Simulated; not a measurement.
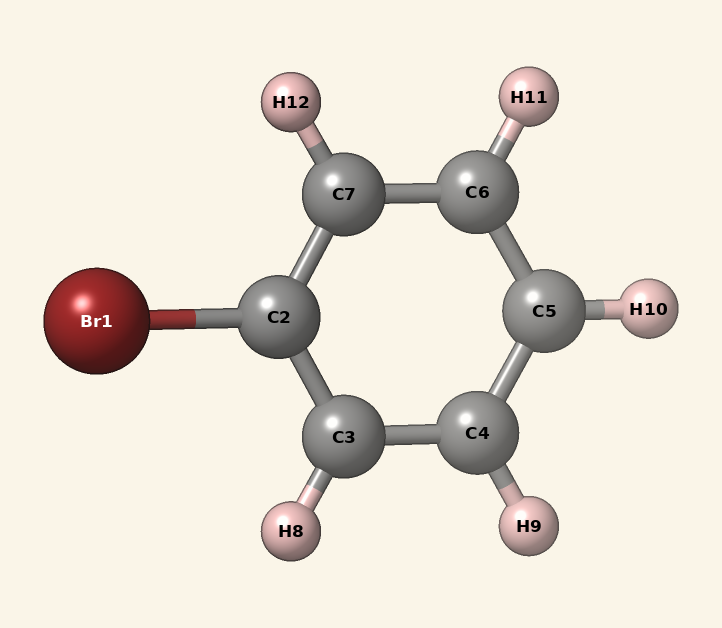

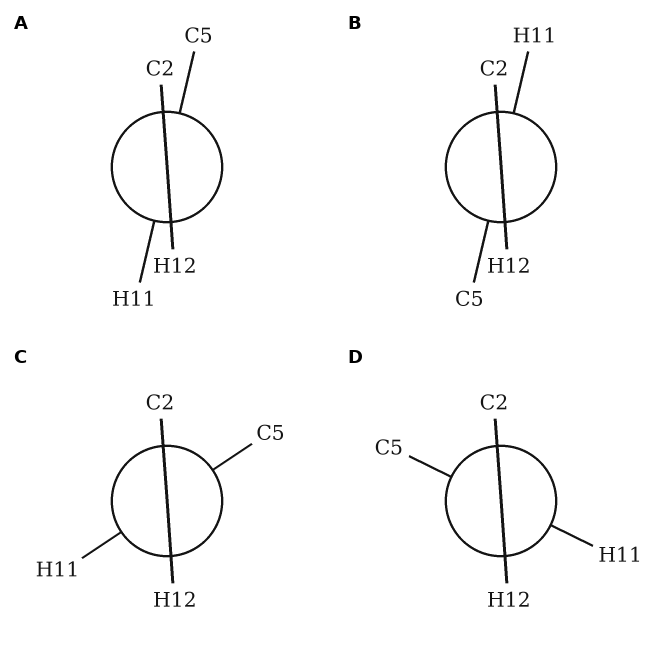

Distant atoms are faded towards the background colour. Bonds that would overlap in a projection are set slightly apart. The geometry was computed by an optimisation with PBE0-D4/def2-TZVP.

**Which Newman projection shows the view along C7–C6, with C7 in front?**

A. The torsion angle C2–C7–C6–C5 is 0°, synperiplanar (eclipsed).

Run time: the PBE0-D4/def2-TZVP relaxation behind this needed 17 s on one NVIDIA H100 GPU, with 4 threads (processor not recorded). Shared GPU; development build.
